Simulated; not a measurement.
This input was run:

```
crystal:
  lattice:
    - [6.3573087362, 0.0, 0.0]
    - [-3.1786543681, 5.5055908653, 0.0]
    - [0.0, 0.0, 5.0612734612]
  atoms:
    - { symbol: Sc, position: [0.5, 0.0, 0.5] }
    - { symbol: Sc, position: [0.0, 0.5, 0.5] }
    - { symbol: Sc, position: [0.5, 0.5, 0.5] }
    - { symbol: Sc, position: [0.0, 0.0, 0.5] }
    - { symbol: Br, position: [0.0, 0.0, 0.0] }
basis:
  ecutwfc: 420
kpoints:
  mp_grid: { grid: [6, 6, 8] }
  band_path:
    path:
      - [[0.0, 0.0, 0.0], [0.5, 0.0, 0.0], [0.33333333, 0.33333333, 0.0], [0.0, 0.0, 0.0], [0.0, 0.0, 0.5], [0.5, 0.0, 0.5], [0.33333333, 0.33333333, 0.5], [0.0, 0.0, 0.5]]
      - [[0.5, 0.0, 0.5], [0.5, 0.0, 0.0]]
      - [[0.33333333, 0.33333333, 0.5], [0.33333333, 0.33333333, 0.0]]
    npoints: 14
hamiltonian:
  xc: pbe
scf:
  occupations: { method: gaussian, width: 0.1 }
  n_extra_bands: 12
output:
  forces: true
  stress: true
  eigenvalues: true
  populations: true
  dos: { projected: true, de: 0.02, nscf_kmesh: { grid: [8, 8, 10] } }
  bader: true
  write_density: true
  write_potential: true
  elf: true
  volumetric_format: npy
checkpoint:
  read: start.run
  write: ck
  compress: false
  write_wavefunctions: false
  write_every: 100000
```

Run as:
```bash
dft run input.yaml --threads 1 --pin off --max-ram 2048MiB --backend cpu --events-out ev --progress --plain --runs-dir out
```

What does the calculation give for the electronic structure? The path is Γ–M–K–Γ–A–L–H–A|L–M|H–K.

A metal: 5 bands cross the Fermi level along this path. At H the nearest levels lie 0.07 eV below and 0.10 eV above the Fermi level. The density of states at the Fermi level isn't well fixed here: it changes fast, and within 0.3 eV it runs from 7.3 to 17 per eV and cell. By projected weight, the states within 0.3 eV of the Fermi level are Sc 3d almost alone.

The structure is an invented one, so it need not be a known or stable phase. The run has no spin polarisation, and a density of states this high at the Fermi level may favour a magnetic state.

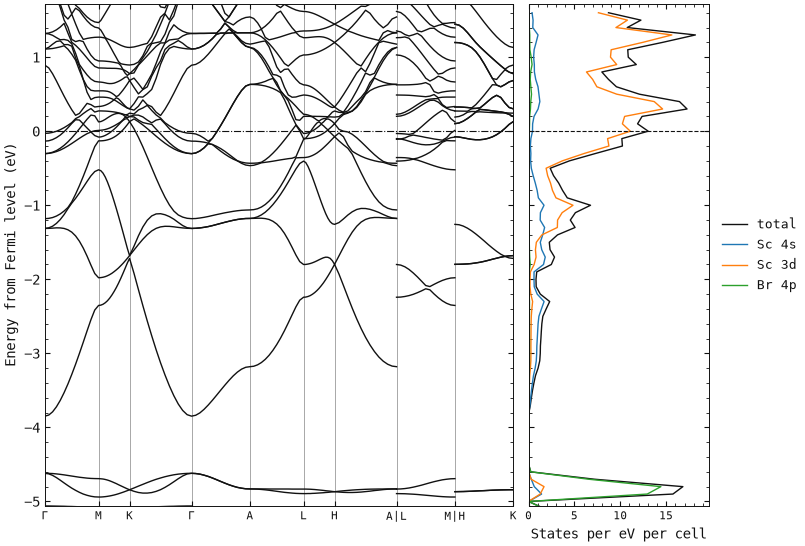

Band structure and density of states. Energies are counted from the Fermi level. The partial curves are projected on Löwdin-orthogonalised atomic shells.

Cost: the PBE single point behind this (5 atoms in its input) took 36 s of wall time on one thread of AMD EPYC 9B45 (Zen 5), with a peak memory of 0.78 GiB. The host was shared, so the time is rough. The program was a development build.
